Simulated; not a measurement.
**CaSi2N3: a trial structure relaxed**

Aim: relax a trial structure of CaSi2N3 and see where it ends.

Method: DFT PBE, scalar-relativistic, plane waves, PAW.

## 1. The structure to begin with

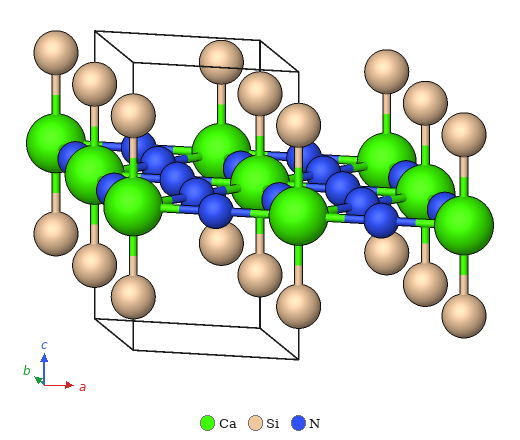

Start, viewed slightly off an axis; calcium green, silicon light orange, nitrogen blue. 2×2×1 cells are drawn. Atoms on the faces are drawn again on the opposite ones.

Coordinates:

```
CELL_PARAMETERS angstrom
3.90729 0.00000 0.00000
-1.95364 3.38381 0.00000
0.00000 0.00000 6.61469
ATOMIC_POSITIONS crystal
Ca 0.00000 0.00000 0.50000
Si 0.00000 0.00000 0.18537
Si 0.00000 0.00000 0.81463
N 0.50000 0.00000 0.50000
N 0.00000 0.50000 0.50000
N 0.50000 0.50000 0.50000
```

A structure generator made this guess: random cell by space group and Wyckoff sites (P6/mmm, No. 191). Its size is a rough estimate.

## 2. The guess as it stands, on a coarse mesh

input.yaml reads:

```yaml
crystal:
  lattice:
    - [3.90728581, 0.0, 0.0]
    - [-1.95364291, 3.38380878, 0.0]
    - [0.0, 0.0, 6.61468719]
  atoms:
    - { symbol: Ca, position: [0.0, 0.0, 0.5] }
    - { symbol: Si, position: [0.0, 0.0, 0.18536821] }
    - { symbol: Si, position: [0.0, 0.0, 0.81463179] }
    - { symbol: "N", position: [0.5, 0.0, 0.5] }
    - { symbol: "N", position: [0.0, 0.5, 0.5] }
    - { symbol: "N", position: [0.5, 0.5, 0.5] }
basis:
  ecutwfc: 420
kpoints:
  mp_grid: { grid: [6, 6, 4] }
hamiltonian:
  xc: pbe
scf:
  occupations: { method: gaussian, width: 0.1 }
  lower_state_search: "off"
output:
  forces: true
  stress: true
  eigenvalues: true
```

The run is started by

```bash
$ dft run input.yaml --threads 1 --pin off --max-ram 2560MiB --backend cpu --events-out ev --progress --plain --runs-dir out
```

The program printed, cut to the lines that bear on the results:

```text
[...]
SCF converged after 8 iterations
Free energy (F): -4220.264620 eV
[...]
E sigma→0 (E₀):  -4220.258704 eV
Entropy (-TS):   -0.011831 eV (-1.972 meV/atom)
Fermi energy:    6.764116 eV
[...]
--- Forces (eV/Å), atoms counted from 1 ---
  atom   1  Ca     0.00000000     0.00000000     0.00000000
  atom   2  Si     0.00000000     0.00000000    -6.72361537
  atom   3  Si     0.00000000     0.00000000     6.72361537
  atom   4  N     -0.00000000     0.00000000     0.00000000
  atom   5  N     -0.00000000     0.00000000     0.00000000
  atom   6  N      0.00000000     0.00000000     0.00000000
[...]
--- Stress (GPa, compression-positive) ---
       41.367854       0.000000       0.000000
        0.000000      41.367854       0.000000
        0.000000       0.000000      41.246691
  P = ⅓ Tr σ = 41.3275 GPa (413.275 kbar)
--- Band table (eV; the first three rows and the last of 21) ---
  k-point 0: bands = ["-30.7932", "-13.3816", "-12.8597", "-12.8597", "-10.6607", "-4.8087", "-4.8087", "-2.2377", "-1.3169", "0.3595", "4.3569", "4.6923", "5.0432", "5.0432", "6.5464", "6.5464", "8.0873", "8.0873", "8.3464", "8.3464", "9.6014", "11.6127", "12.7051"]
[...]
```

Run time: 2.7 s. Hardware: 1 thread of Arm Neoverse V1, shared host; peak memory 0.32 GiB.

The probe gives pressure 41.3 GPa, largest force 6.72 eV/Å, gap on this mesh none (metal). A cheap, loose relaxation comes first.

## 3. Spin check on a coarse mesh

input.yaml: that of step 2 with these lines changed.

```diff
@@ -9,5 +9,5 @@
     - { symbol: Si, position: [0.0, 0.0, 0.81463179] }
-    - { symbol: "N", position: [0.5, 0.0, 0.5] }
-    - { symbol: "N", position: [0.0, 0.5, 0.5] }
-    - { symbol: "N", position: [0.5, 0.5, 0.5] }
+    - { symbol: "N", position: [0.5, 0.0, 0.5], spin: 1.0 }
+    - { symbol: "N", position: [0.0, 0.5, 0.5], spin: 1.0 }
+    - { symbol: "N", position: [0.5, 0.5, 0.5], spin: 1.0 }
 basis:
@@ -25 +25,4 @@
   eigenvalues: true
+  populations: true
+magnetization:
+  spin_polarized: true
```

The run is started by

```bash
$ dft run input.yaml --threads 1 --pin off --max-ram 2560MiB --backend cpu --events-out ev --progress --plain --runs-dir out
```

The program printed, cut to the lines that bear on the results:

```text
[...]
SCF converged after 18 iterations
Magnetization: 0.0000 μB (16.5000 up, 16.5000 down)
Absolute magnetization: 0.0000 μB (∫|ρ↑−ρ↓|, with the PAW one-centre terms)
Spin contamination: 0.0000 ħ² per cell (⟨S²⟩ above its minimum at these occupations)
[...]
        0.000000       0.000000      41.246563
  P = ⅓ Tr σ = 41.3274 GPa (413.274 kbar)
--- Band table (eV; the first three rows and the last of 42) ---
[... band rows left out ...]
[...]
--- Löwdin populations: 6 sites ---
  site symbol       q [e]    m [muB]
     0     Ca      8.1248     0.0000
     1     Si      3.8120     0.0000
     2     Si      3.8120     0.0000
     3      N      5.4972    -0.0000
     4      N      5.4972    -0.0000
     5      N      5.4972    -0.0000
  spilling = 0.023016 (of n_electrons = 33.000000)
```

It took 11 s on 1 thread of Arm Neoverse V1, shared host; peak memory 0.37 GiB.

Site by site:

```tsv
atom	Löwdin electrons
Ca1	8.12
Si2	3.81
Si3	3.81
N4	5.50
N5	5.50
N6	5.50
```

The Löwdin counts miss 0.76 of the 33 electrons, which the atomic orbitals do not span, so they are no charges.

The same cell is solved with trial moments on N. The largest site moment that stays is 0.00 μB and the cell's total 0.00 μB. The workflow keeps spin only above 0.25 μB on a site, so the next run goes without spin.

[end of part 1 of 4]
